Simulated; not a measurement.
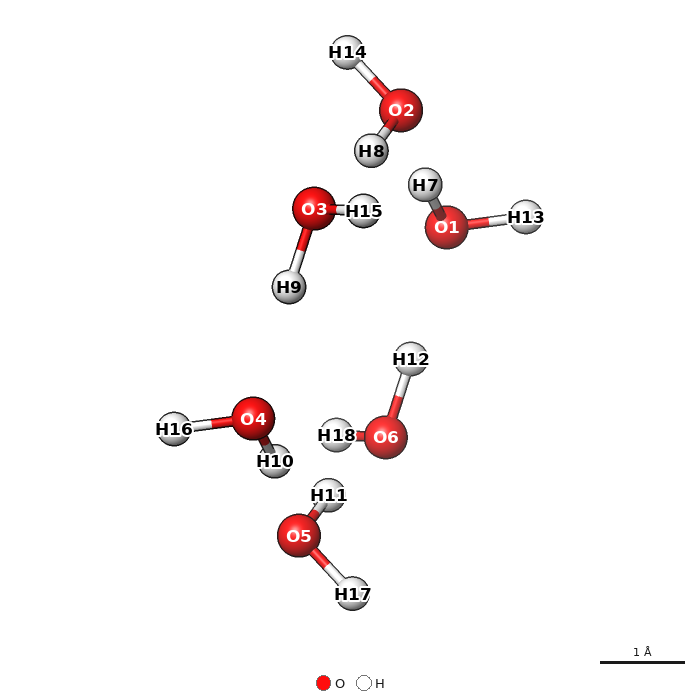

The species is neutral and a spin singlet. Geometry: a fixed input geometry, not necessarily a minimum. Basis: cc-pVTZ. Computed at fixed atoms with the program. R, U and RO name restricted, unrestricted and restricted open-shell orbitals; core potentials come with def2 and Stuttgart sets past Kr, some runs use density fitting (about 1 meV), and each entry rests on the lowest determinant that the runs found.

```xyz
18
charge 0, multiplicity 1
O     2.6299   -0.1336    0.0439
O     1.4306    2.2108   -0.0439
O    -1.1993    2.3443    0.0439
O    -2.6299    0.1336   -0.0439
O    -1.4306   -2.2108    0.0439
O     1.1993   -2.3443   -0.0439
H     2.1478    0.7340   -0.0315
H     0.4383    2.2271    0.0315
H    -1.7096    1.4931   -0.0315
H    -2.1478   -0.7340    0.0315
H    -0.4383   -2.2271   -0.0315
H     1.7096   -1.4931    0.0315
H     3.1437   -0.0420    0.8527
H     1.6082    2.7015   -0.8527
H    -1.5354    2.7435    0.8527
H    -3.1437    0.0420   -0.8527
H    -1.6082   -2.7015    0.8527
H     1.5354   -2.7435   -0.8527
```

Give total energies (hartree) and correlation energies for R-MP2 (6 frozen); R-PBE0; R-ωB97X.

| method | energy (Eh) | correlation (mEh) |
| --- | --- | --- |
| R-MP2 (6 frozen) | -457.9951 | -1607.5 |
| R-PBE0 | -458.3340 | – |
| R-ωB97X | -458.7073 | – |
